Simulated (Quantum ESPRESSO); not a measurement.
# BN: band edges, effective masses and transport, part 4 of 5

Wanted: the gap, valleys, effective masses and constant-relaxation-time transport of BN.

Quantum ESPRESSO 7.5; DFT PBEsol, scalar-relativistic, plane waves, GBRV ultrasoft pseudopotentials.

So far, gap on the ground-state mesh (eV): step 2 (a first look on a coarse mesh) 4.28; step 3 (relaxation) 4.29. The relaxed cell has a = 3.607 Å (conventional setting).

## 5. Bands over the whole zone

Transport needs the bands over the whole zone. They are solved at fixed density on 18×18×18 points, with empty bands.

nscf.in reads:

```
&control
  verbosity = 'high'
   calculation = 'nscf'
   prefix = 'x'
   outdir = './tmp'
   pseudo_dir = './pseudo'
/
&system
  nbnd = 12
   ibrav = 0
   nat = 2
   ntyp = 2
   ecutwfc = 45.0
   ecutrho = 270.0
   occupations = 'fixed'
/
&electrons
  diago_full_acc = .true.
  diago_thr_init = 1.0d-9
   conv_thr = 1.0d-12
   mixing_beta = 0.7
   electron_maxstep = 100
/
ATOMIC_SPECIES
 B      10.8100  B.upf
 N      14.0070  N.upf
CELL_PARAMETERS angstrom
     0.000000000    1.803730667    1.803730667
     1.803730667    0.000000000    1.803730667
     1.803730667    1.803730667    0.000000000
ATOMIC_POSITIONS crystal
 B      0.000000000   0.000000000   0.000000000
 N      0.250000000   0.250000000   0.250000000
K_POINTS automatic
 18 18 18 0 0 0
```

Command:

```
> OMP_NUM_THREADS=1 mpirun -n 4 pw.x -nk 4 -in nscf.in > nscf.out
```

What it wrote:

```text
[banner, memory and clock lines left out]
Program PWSCF v.7.5

     Atomic positions and unit cell read from directory:
     ./tmp/x.save/

     Message from routine setup:
     using ibrav=0 with symmetry is DISCOURAGED, use correct ibrav instead

     G-vector sticks info

     bravais-lattice index     =            0
     lattice parameter (alat)  =       4.8204  a.u.
     unit-cell volume          =      79.2030 (a.u.)^3
     number of atoms/cell      =            2
     number of atomic types    =            2
     number of electrons       =         8.00
     number of Kohn-Sham states=           12
     kinetic-energy cutoff     =      45.0000  Ry
     charge density cutoff     =     270.0000  Ry
     Exchange-correlation= SLA  PW   PSX  PSC
                           (   1   4  10   8   0   0   0)

     celldm(1)=   4.820427  celldm(2)=   0.000000  celldm(3)=   0.000000
     celldm(4)=   0.000000  celldm(5)=   0.000000  celldm(6)=   0.000000

     crystal axes: (cart. coord. in units of alat)
               a(1) = (   0.000000   0.707107   0.707107 )
               a(2) = (   0.707107   0.000000   0.707107 )
               a(3) = (   0.707107   0.707107   0.000000 )

     reciprocal axes: (cart. coord. in units 2 pi/alat)
               b(1) = ( -0.707107  0.707107  0.707107 )
               b(2) = (  0.707107 -0.707107  0.707107 )
               b(3) = (  0.707107  0.707107 -0.707107 )

     PseudoPot. # 1 for B  read from file:
     ./pseudo/B.upf
     Pseudo is Ultrasoft + core correction, Zval =  3.0
     Using radial grid of  781 points,  4 beta functions with:
                l(1) =   0
                l(2) =   0
                l(3) =   1
                l(4) =   1
     Q(r) pseudized with  8 coefficients,  rinner =    1.100   1.100   1.100

     PseudoPot. # 2 for N  read from file:
     ./pseudo/N.upf
     Pseudo is Ultrasoft + core correction, Zval =  5.0
     Using radial grid of  729 points,  4 beta functions with:
                l(1) =   0
                l(2) =   0
                l(3) =   1
                l(4) =   1
     Q(r) pseudized with  8 coefficients,  rinner =    0.900   0.900   0.900

     atomic species   valence    mass     pseudopotential
     B                 3.00    10.81000     B ( 1.00)
     N                 5.00    14.00700     N ( 1.00)

     24 Sym. Ops. (no inversion) found

   Cartesian axes

     site n.     atom                  positions (alat units)
         1        B      tau(   1) = (   0.0000000   0.0000000   0.0000000  )
         2        N      tau(   2) = (   0.3535534   0.3535534   0.3535534  )

   Crystallographic axes

     site n.     atom                  positions (cryst. coord.)
         1        B      tau(   1) = (  0.0000000  0.0000000  0.0000000  )
         2        N      tau(   2) = (  0.2500000  0.2500000  0.2500000  )

     number of k points=   195
                       cart. coord. in units 2pi/alat
        k(    1) = (   0.0000000   0.0000000   0.0000000), wk =   0.0003429
        k(    2) = (   0.0392837   0.0392837  -0.0392837), wk =   0.0027435
        k(    3) = (   0.0785674   0.0785674  -0.0785674), wk =   0.0027435
        k(    4) = (   0.1178511   0.1178511  -0.1178511), wk =   0.0027435
        k(    5) = (   0.1571348   0.1571348  -0.1571348), wk =   0.0027435
        k(    6) = (   0.1964186   0.1964186  -0.1964186), wk =   0.0027435
        [...]

                       cryst. coord.
        k(    1) = (   0.0000000   0.0000000   0.0000000), wk =   0.0003429
        k(    2) = (  -0.0000000  -0.0000000   0.0555556), wk =   0.0027435
        k(    3) = (  -0.0000000  -0.0000000   0.1111111), wk =   0.0027435
        k(    4) = (   0.0000000   0.0000000   0.1666667), wk =   0.0027435
        k(    5) = (  -0.0000000  -0.0000000   0.2222222), wk =   0.0027435
        k(    6) = (  -0.0000000  -0.0000000   0.2777778), wk =   0.0027435
        [...]

     Dense  grid:     5961 G-vectors     FFT dimensions: (  25,  25,  25)

     Smooth grid:     3215 G-vectors     FFT dimensions: (  24,  24,  24)

     Dynamical RAM for                 wfc:       0.07 MB

     Dynamical RAM for     wfc (w. buffer):       0.07 MB

     Dynamical RAM for           str. fact:       0.18 MB

     Dynamical RAM for           local pot:       0.00 MB

     Dynamical RAM for          nlocal pot:       0.10 MB

     Dynamical RAM for                qrad:       0.75 MB

     Dynamical RAM for          rho,v,vnew:       0.63 MB

     Dynamical RAM for           G-vectors:       0.37 MB

     Dynamical RAM for          h,s,v(r/c):       0.03 MB

     Dynamical RAM for          <psi|beta>:       0.00 MB

     Dynamical RAM for                 psi:       0.15 MB

     Dynamical RAM for                hpsi:       0.15 MB

     Dynamical RAM for                spsi:       0.15 MB

     Dynamical RAM for      wfcinit/wfcrot:       0.15 MB

     Dynamical RAM for           addusdens:       1.07 MB

     The potential is recalculated from file :
     ./tmp/x.save/charge-density

     Starting wfcs are    8 randomized atomic wfcs +    4 random wfcs

     Band Structure Calculation
     Davidson diagonalization with overlap

     Computing kpt #:     1  of    49 on this pool

     Computing kpt #:     2  of    49 on this pool

     Computing kpt #:     3  of    49 on this pool

     Computing kpt #:     4  of    49 on this pool

     Computing kpt #:     5  of    49 on this pool

     Computing kpt #:     6  of    49 on this pool

     Computing kpt #:     7  of    49 on this pool

     Computing kpt #:     8  of    49 on this pool

     Computing kpt #:     9  of    49 on this pool

     Computing kpt #:    10  of    49 on this pool

     Computing kpt #:    11  of    49 on this pool

     Computing kpt #:    12  of    49 on this pool

     Computing kpt #:    13  of    49 on this pool

     Computing kpt #:    14  of    49 on this pool

     Computing kpt #:    15  of    49 on this pool

     Computing kpt #:    16  of    49 on this pool

[...]
Computing kpt #:    42  of    49 on this pool

     Computing kpt #:    43  of    49 on this pool

     Computing kpt #:    44  of    49 on this pool

     Computing kpt #:    45  of    49 on this pool

     Computing kpt #:    46  of    49 on this pool

     Computing kpt #:    47  of    49 on this pool

     Computing kpt #:    48  of    49 on this pool

     Computing kpt #:    49  of    49 on this pool

     ethr =  1.00E-09,  avg # of iterations = 16.7

     End of band structure calculation

          k = 0.0000 0.0000 0.0000 (   411 PWs)   bands (ev):

    -9.0894  11.2294  11.2294  11.2294  20.0289  20.0289  20.0289  21.6255
    35.8515  38.9707  38.9707  39.4072

          k = 0.0393 0.0393-0.0393 (   405 PWs)   bands (ev):

    -9.0134  10.7993  11.1452  11.1452  20.1383  20.1570  20.1570  21.8832
    35.7420  37.4075  37.4075  39.2857

          k = 0.0786 0.0786-0.0786 (   396 PWs)   bands (ev):

    -8.7866   9.6822  10.9167  10.9167  20.3512  20.4993  20.4993  22.5889
    35.4294  36.0284  36.0284  39.1001

          k = 0.1179 0.1179-0.1179 (   396 PWs)   bands (ev):

    -8.4126   8.1846  10.6002  10.6002  20.5693  20.9499  20.9499  23.5105
    35.0019  35.0986  35.0986  39.0375

     [... levels at further points cut ...]
          k =-0.7071 0.3143-0.0000 (   400 PWs)   bands (ev):

    -3.0836   3.4553   4.2975   4.6386  20.4054  24.8726  24.8886  26.6663
    30.5439  36.8813  40.7075  44.5552

     highest occupied, lowest unoccupied level (ev):    11.2294   15.5208

     XML data file, pseudopotentials, collected wavefunctions
```

Wall time 2.8 s (4 MPI ranks of Arm Neoverse V2, shared host); peak memory 0.08 GiB.

This step gave:

| Property | Result |
| --- | --- |
| gap on the band mesh | 4.291 eV |

## 6. Bands along a path

Eigenvalues along a path through the zone show the dispersion between the points of the mesh.

A path through the symmetry points, for the eye.

bands.in, as its differences from nscf.in of step 5:

```diff
@@ -2,3 +2,3 @@
   verbosity = 'high'
-   calculation = 'nscf'
+   calculation = 'bands'
    prefix = 'x'
@@ -33,3 +33,12 @@
  N      0.250000000   0.250000000   0.250000000
-K_POINTS automatic
- 18 18 18 0 0 0
+K_POINTS crystal
+ 50
+   0.000000000  0.000000000  0.000000000 1
+  -0.062500000 -0.062500000  0.000000000 1
+  -0.125000000 -0.125000000  0.000000000 1
+  -0.187500000 -0.187500000  0.000000000 1
+  -0.250000000 -0.250000000  0.000000000 1
+  -0.312500000 -0.312500000  0.000000000 1
+  -0.375000000 -0.375000000  0.000000000 1
+  -0.437500000 -0.437500000  0.000000000 1
+      [... 42 more points cut here ...]
```

Command:

```
> OMP_NUM_THREADS=1 mpirun -n 4 pw.x -nk 4 -in bands.in > bands.out
```

What it wrote:

```text
[banner, memory and clock lines left out]
Program PWSCF v.7.5

     Atomic positions and unit cell read from directory:
     ./tmp/x.save/

     Message from routine setup:
     using ibrav=0 with symmetry is DISCOURAGED, use correct ibrav instead

     G-vector sticks info

     bravais-lattice index     =            0
     lattice parameter (alat)  =       4.8204  a.u.
     unit-cell volume          =      79.2030 (a.u.)^3
     number of atoms/cell      =            2
     number of atomic types    =            2
     number of electrons       =         8.00
     number of Kohn-Sham states=           12
     kinetic-energy cutoff     =      45.0000  Ry
     charge density cutoff     =     270.0000  Ry
     Exchange-correlation= SLA  PW   PSX  PSC
                           (   1   4  10   8   0   0   0)

     celldm(1)=   4.820427  celldm(2)=   0.000000  celldm(3)=   0.000000
     celldm(4)=   0.000000  celldm(5)=   0.000000  celldm(6)=   0.000000

     crystal axes: (cart. coord. in units of alat)
               a(1) = (   0.000000   0.707107   0.707107 )
               a(2) = (   0.707107   0.000000   0.707107 )
               a(3) = (   0.707107   0.707107   0.000000 )

     reciprocal axes: (cart. coord. in units 2 pi/alat)
               b(1) = ( -0.707107  0.707107  0.707107 )
               b(2) = (  0.707107 -0.707107  0.707107 )
               b(3) = (  0.707107  0.707107 -0.707107 )

     PseudoPot. # 1 for B  read from file:
     ./pseudo/B.upf
     Pseudo is Ultrasoft + core correction, Zval =  3.0
     Using radial grid of  781 points,  4 beta functions with:
                l(1) =   0
                l(2) =   0
                l(3) =   1
                l(4) =   1
     Q(r) pseudized with  8 coefficients,  rinner =    1.100   1.100   1.100

     PseudoPot. # 2 for N  read from file:
     ./pseudo/N.upf
     Pseudo is Ultrasoft + core correction, Zval =  5.0
     Using radial grid of  729 points,  4 beta functions with:
                l(1) =   0
                l(2) =   0
                l(3) =   1
                l(4) =   1
     Q(r) pseudized with  8 coefficients,  rinner =    0.900   0.900   0.900

     atomic species   valence    mass     pseudopotential
     B                 3.00    10.81000     B ( 1.00)
     N                 5.00    14.00700     N ( 1.00)

     24 Sym. Ops. (no inversion) found

   Cartesian axes

     site n.     atom                  positions (alat units)
         1        B      tau(   1) = (   0.0000000   0.0000000   0.0000000  )
         2        N      tau(   2) = (   0.3535534   0.3535534   0.3535534  )

   Crystallographic axes

     site n.     atom                  positions (cryst. coord.)
         1        B      tau(   1) = (  0.0000000  0.0000000  0.0000000  )
         2        N      tau(   2) = (  0.2500000  0.2500000  0.2500000  )

     number of k points=    50
                       cart. coord. in units 2pi/alat
        k(    1) = (   0.0000000   0.0000000   0.0000000), wk =   0.0400000
        k(    2) = (   0.0000000   0.0000000  -0.0883883), wk =   0.0400000
        k(    3) = (   0.0000000   0.0000000  -0.1767767), wk =   0.0400000
        k(    4) = (  -0.0000000   0.0000000  -0.2651650), wk =   0.0400000
        k(    5) = (   0.0000000   0.0000000  -0.3535534), wk =   0.0400000
        k(    6) = (   0.0000000  -0.0000000  -0.4419417), wk =   0.0400000
        [...]

                       cryst. coord.
        k(    1) = (   0.0000000   0.0000000   0.0000000), wk =   0.0400000
        k(    2) = (  -0.0625000  -0.0625000   0.0000000), wk =   0.0400000
        k(    3) = (  -0.1250000  -0.1250000   0.0000000), wk =   0.0400000
        k(    4) = (  -0.1875000  -0.1875000   0.0000000), wk =   0.0400000
        k(    5) = (  -0.2500000  -0.2500000   0.0000000), wk =   0.0400000
        k(    6) = (  -0.3125000  -0.3125000   0.0000000), wk =   0.0400000
        [...]

     Dense  grid:     5961 G-vectors     FFT dimensions: (  25,  25,  25)

     Smooth grid:     3215 G-vectors     FFT dimensions: (  24,  24,  24)

     Dynamical RAM for                 wfc:       0.07 MB

     Dynamical RAM for     wfc (w. buffer):       0.07 MB

     Dynamical RAM for           str. fact:       0.18 MB

     Dynamical RAM for           local pot:       0.00 MB

     Dynamical RAM for          nlocal pot:       0.10 MB

     Dynamical RAM for                qrad:       0.75 MB

     Dynamical RAM for          rho,v,vnew:       0.63 MB

     Dynamical RAM for           G-vectors:       0.37 MB

     Dynamical RAM for          h,s,v(r/c):       0.03 MB

     Dynamical RAM for          <psi|beta>:       0.00 MB

     Dynamical RAM for                 psi:       0.15 MB

     Dynamical RAM for                hpsi:       0.15 MB

     Dynamical RAM for                spsi:       0.15 MB

     Dynamical RAM for      wfcinit/wfcrot:       0.15 MB

     Dynamical RAM for           addusdens:       1.07 MB

     The potential is recalculated from file :
     ./tmp/x.save/charge-density

     Starting wfcs are    8 randomized atomic wfcs +    4 random wfcs

     Band Structure Calculation
     Davidson diagonalization with overlap

     Computing kpt #:     1  of    13 on this pool

     Computing kpt #:     2  of    13 on this pool

     Computing kpt #:     3  of    13 on this pool

     Computing kpt #:     4  of    13 on this pool

     Computing kpt #:     5  of    13 on this pool

     Computing kpt #:     6  of    13 on this pool

     Computing kpt #:     7  of    13 on this pool

     Computing kpt #:     8  of    13 on this pool

     Computing kpt #:     9  of    13 on this pool

     Computing kpt #:    10  of    13 on this pool

     Computing kpt #:    11  of    13 on this pool

     Computing kpt #:    12  of    13 on this pool

     Computing kpt #:    13  of    13 on this pool

     ethr =  1.00E-09,  avg # of iterations = 16.9

     End of band structure calculation

          k = 0.0000 0.0000 0.0000 (   411 PWs)   bands (ev):

    -9.0894  11.2294  11.2294  11.2294  20.0289  20.0289  20.0289  21.6255
    35.8515  38.9707  38.9707  39.4072

          k = 0.0000 0.0000-0.0884 (   403 PWs)   bands (ev):

    -8.9612  10.8875  10.9018  10.9018  19.8131  20.4632  20.4632  22.0112
    34.9232  36.6785  39.1497  39.7462

          k = 0.0000 0.0000-0.1768 (   391 PWs)   bands (ev):

    -8.5796   9.9774  10.0977  10.0977  19.3365  21.5821  21.5821  22.7890
    31.8874  37.0728  39.6860  40.7527

          k =-0.0000 0.0000-0.2652 (   399 PWs)   bands (ev):

    -7.9540   8.7104   9.1196   9.1196  18.7062  23.0702  23.0702  23.2445
    29.7791  37.8028  40.5794  42.3807

     [... levels at further points cut ...]
          k = 0.0000 0.0000-0.7071 (   388 PWs)   bands (ev):

    -3.4022   2.2207   6.2571   6.2571  15.5208  20.3551  29.2290  29.2290
    31.9750  38.5221  44.7913  44.7913

     XML data file, pseudopotentials, collected wavefunctions
```

It took 1.3 s on 4 MPI ranks; peak memory 0.08 GiB.

Electronic bands along the path, in eV, zero at the Fermi or highest occupied level of the dense run; v1 is the highest filled band, c1 the lowest empty one:

```tsv
point	v3	v2	v1	c1	c2	c3
Γ	0.00	0.00	0.00	8.80	8.80	8.80
X	-9.01	-4.97	-4.97	4.29	9.13	18.00
U	-8.19	-7.81	-4.13	6.77	12.83	15.87
jump to K	-8.19	-7.81	-4.13	6.77	12.83	15.87
Γ	0.00	0.00	0.00	8.80	8.80	8.80
L	-10.84	-1.96	-1.96	10.19	10.66	10.66
W	-7.63	-7.10	-6.63	9.47	13.36	14.37
X	-9.01	-4.97	-4.97	4.29	9.13	18.00
```

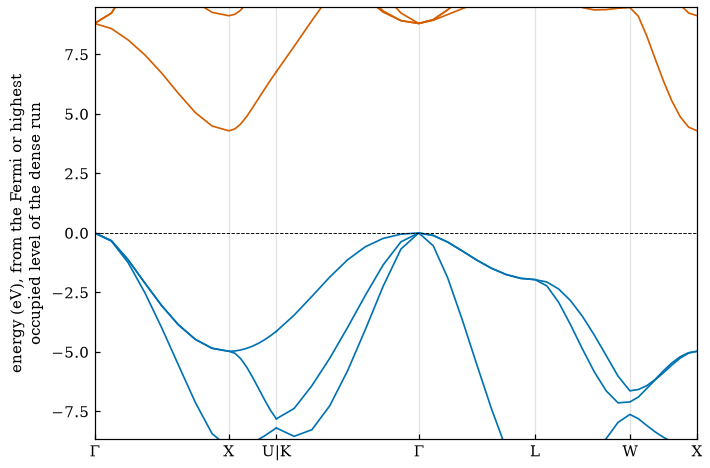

Electronic bands along the path; lines of filled and empty bands in two colours.

The path shows an indirect gap of 4.29 eV (valence top at Γ, conduction bottom at X). The least direct gap is 8.80 eV.

[end of part 4 of 5]

[Launcher and loader lines and one remark on files are left out of these logs.]

[Logs are printed without paths, hosts, clocks, repeated set-up lines and the standing remarks that a program may print on its own settings, such as how far it seeks lower states.]

[Hosts, paths, dates, database ids (printed as entryN), source tags and the programs' standing remarks are cut or masked in the printed files.]
